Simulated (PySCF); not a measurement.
# C6H2: NMR shielding calculation

- system: C6H2 (1,3,5-hexatriyne), SMILES C#CC#CC#C
- method: GIAO B97-D/STO-3G NMR shielding, non-relativistic, IEF-PCM dichloromethane (PySCF 2.14.0)

The geometry comes from this level: GFN2-xTB. It belongs to a series of runs on one base structure; here: solvent dichloromethane; B97-D/STO-3G. Figures and captions count atoms from 1; the log counts them from 0 in places.

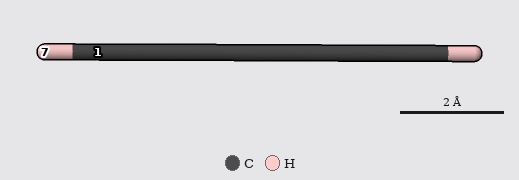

Figure 1. The input geometry (stick view, seen on its broad side; atoms are numbered from 1 in the order of the input). Bond lengths as drawn: C–C 1.21 to 1.35 Å and C–H 1.05 Å.

### Results in brief

- outcome: converged
- total energy: −226.659586 hartree
- HOMO: −4.52 eV
- LUMO: 0.01 eV
- dipole moment: 0.00 D
- isotropic shielding, C: 174.7 to 180.6 ppm
- isotropic shielding, H: 30.9 ppm
- hardware: 1 CPU thread, shared host
- wall time: 2.1 s
- peak memory: 0.36 GiB

### Remarks

Settings chosen away from the usual ones: solvent dichloromethane; B97-D/STO-3G.

### The input
```
{"job": {"kind": "nmr", "xc": "B97-D", "basis": "STO-3G", "solvent": "dichloromethane", "pop": true}, "charge": 0, "multiplicity": 1}
C      2.983015     0.856140     0.645393
C      1.846470     0.530001     0.404830
C      0.574225     0.165323     0.135885
C     -0.571790    -0.163398    -0.104579
C     -1.844064    -0.527762    -0.372772
C     -2.980746    -0.853943    -0.612151
H      3.970235     1.139901     0.854699
H     -3.968288    -1.136849    -0.820388
```

The first line tells a small driver script what to run in PySCF; the rest is the geometry in Å.

Launch command:
```bash
OMP_NUM_THREADS=1 python <driver script> task.json out
```

### The program's output
```
coarse grid: 7760 points
cycle   1  E = -226.6934694091  dE =  1.122e+00  |g| = 9.778e-02  |ddm| = 4.885e+00
cycle   2  E = -226.6952376345  dE = -1.768e-03  |g| = 7.133e-02  |ddm| = 2.553e-01
cycle   3  E = -226.6947674999  dE =  4.701e-04  |g| = 8.221e-02  |ddm| = 1.767e-01
cycle   4  E = -226.6969926419  dE = -2.225e-03  |g| = 1.412e-02  |ddm| = 1.001e-01
cycle   5  E = -226.6970500839  dE = -5.744e-05  |g| = 1.837e-03  |ddm| = 1.760e-02
cycle   6  E = -226.6970515956  dE = -1.512e-06  |g| = 8.508e-05  |ddm| = 3.091e-03
final grid: 77992 points
cycle   7  E = -226.6595856426  dE = -1.518e-05  |g| = 8.741e-04  |ddm| = 1.029e-02
cycle   8  E = -226.6595853685  dE =  2.740e-07  |g| = 1.313e-03  |ddm| = 2.711e-03
cycle   9  E = -226.6595857626  dE = -3.940e-07  |g| = 7.220e-04  |ddm| = 2.263e-03
cycle  10  E = -226.6595859333  dE = -1.707e-07  |g| = 8.214e-05  |ddm| = 8.302e-04
cycle  11  E = -226.6595859356  dE = -2.259e-09  |g| = 2.523e-05  |ddm| = 1.284e-04
cycle  12  E = -226.6595859357  dE = -1.351e-10  |g| = 1.419e-05  |ddm| = 4.569e-05
```

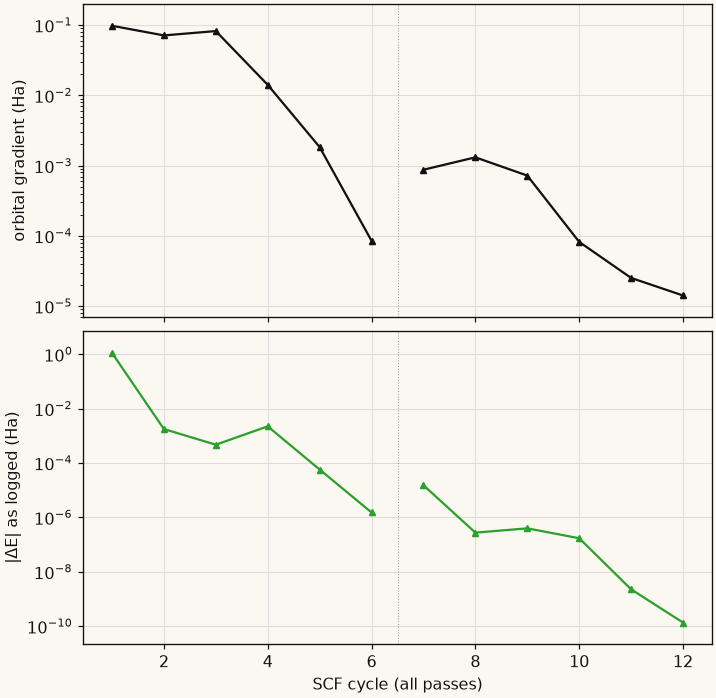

Figure 2. Convergence of the self-consistent field: orbital gradient and size of the energy change against the SCF cycle. The dotted line marks the change from a coarse to the final integration grid. The first 6 cycles use a coarse grid, the final grid takes over at cycle 7, and the field converges after 12 cycles in all.

```
converged SCF energy = -226.6595859357

GIAO shielding tensors (ppm)
atom      isotropic    diamagn.    paramagn.     s11        s22        s33       span
  0 C      174.730     263.266     -88.536    122.634    122.635    278.921    156.286
  1 C      177.231     264.191     -86.960    122.926    122.927    285.839    162.913
  2 C      180.565     263.519     -82.954    127.525    127.525    286.643    159.118
  3 C      180.575     263.520     -82.945    127.539    127.539    286.647    159.108
  4 C      177.242     264.193     -86.950    122.940    122.940    285.846    162.906
  5 C      174.740     263.267     -88.527    122.647    122.648    278.925    156.278
  6 H       30.909      30.128       0.780     25.631     25.631     41.465     15.834
  7 H       30.913      30.133       0.780     25.634     25.634     41.472     15.838
```

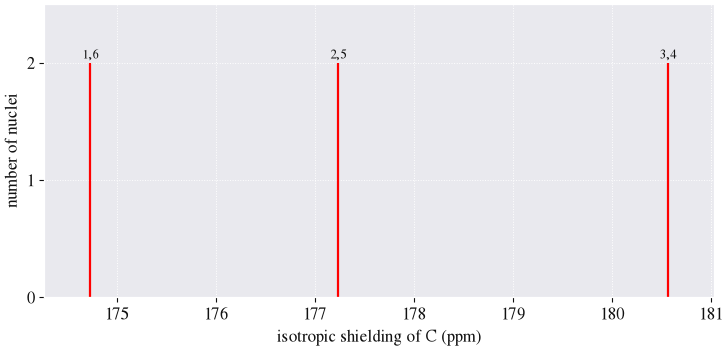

Figure 3. Isotropic shieldings of the carbon nuclei in this fixed geometry, labelled by atom number; shielding grows to the right, so chemical shift grows to the left. The least shielded is C1 (174.7 ppm), the most shielded C4 (180.6 ppm).

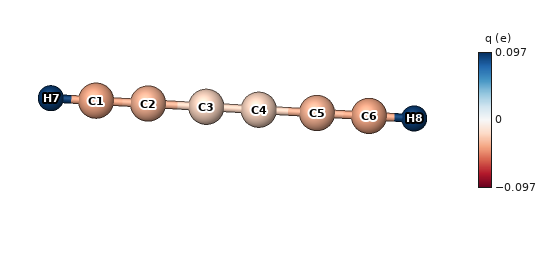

Figure 4. Hirshfeld charges, as the colour of each atom (ball-and-stick view, seen at a tilt; atoms are numbered from 1 in the order of the input). By element: C −0.04 to −0.02 and H +0.09 e.

Hardware used: one thread of Arm Neoverse V1. The machine was shared with other jobs.
